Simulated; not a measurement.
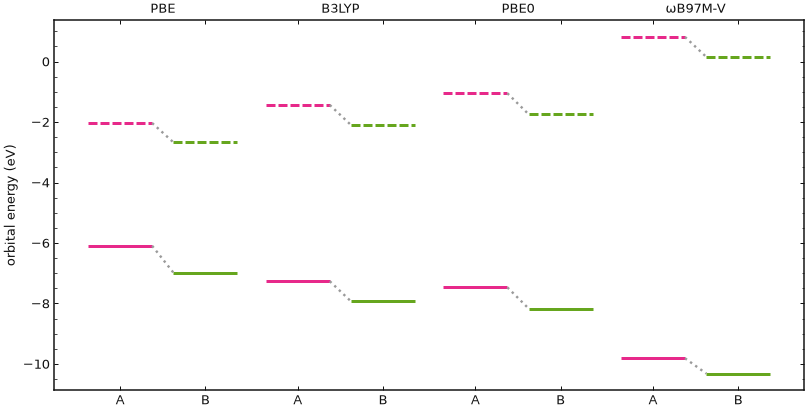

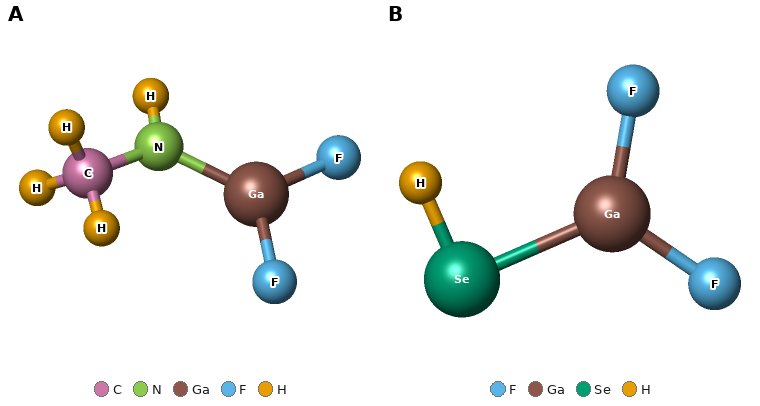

One change: A, CH₄F₂GaN (SMILES C[NH][Ga]([F])[F]), becomes B, GaHSeF₂ (SMILES [F][Ga]([F])[SeH]). CH₄N (bound through N) on Ga is replaced by SeH. HOMO (solid) and LUMO (dashed) computed in def2-TZVPP at PBE0-D4/def2-TZVP geometries, both minima by their frequencies, gas phase. Empty levels above zero depend strongly on the basis.

> What does the change do to HOMO and LUMO?

PBE: the HOMO falls by 0.89 eV, the LUMO falls by 0.64 eV, and the separation goes from 4.06 to 4.31 eV. B3LYP: the HOMO falls by 0.67 eV, the LUMO falls by 0.67 eV, and the separation goes from 5.83 to 5.83 eV. PBE0: the HOMO falls by 0.70 eV, the LUMO falls by 0.70 eV, and the separation goes from 6.42 to 6.42 eV. ωB97M-V: the HOMO falls by 0.51 eV, the LUMO falls by 0.66 eV, and the separation goes from 10.63 to 10.47 eV.

> Do the functionals agree on the effect?

They agree on the direction for both levels; the HOMO shift lies between −0.89 and −0.51 eV and the LUMO shift between −0.70 and −0.64 eV, while the separations themselves differ by up to 6.6 eV between functionals.

Known limits of this run: one conformer of each flexible molecule.
